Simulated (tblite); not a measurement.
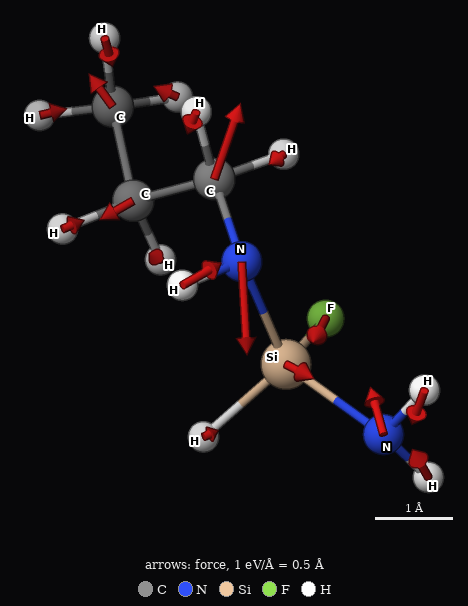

Starting geometry of C3H11FN2Si with the computed forces as red arrows. A ball-and-stick model, seen from a free direction.

These are results of GFN2-xTB geometry optimisation, gas phase (tblite), not measurements. 

### What follows when this structure is relaxed?

It isn't relaxed: the largest force vector, on an N atom, is 2.49 eV/Å. The final displacements have little in common with the starting forces (cosine between the two patterns 0.19). Over 132 geometry steps the energy falls by 17.8 kcal/mol. The largest moves after the best rigid fit, 1.10 Å, are those of F and H atoms. By element the largest moves are F 1.10 Å, H 1.10 Å, N 0.50 Å, Si 0.44 Å, C 0.41 Å. Near-neighbour distances that change, for instance: F–Si 1.697 → 1.620 Å, N–Si 1.787 → 1.711 Å, H–N 1.053 → 1.009 Å, C–H 1.125 → 1.088 Å. Among the angles between lasting bonds that change: C–N–Si 108.9° → 123.4°, N–Si–H 111.3° → 121.7°, Si–N–H 112.6° → 119.1°. Among other motions, groups turn about N–Si by about 35°, N–Si by about 20°. Cost: 1.5 s on 1 thread of Arm Neoverse N1, on a shared host.
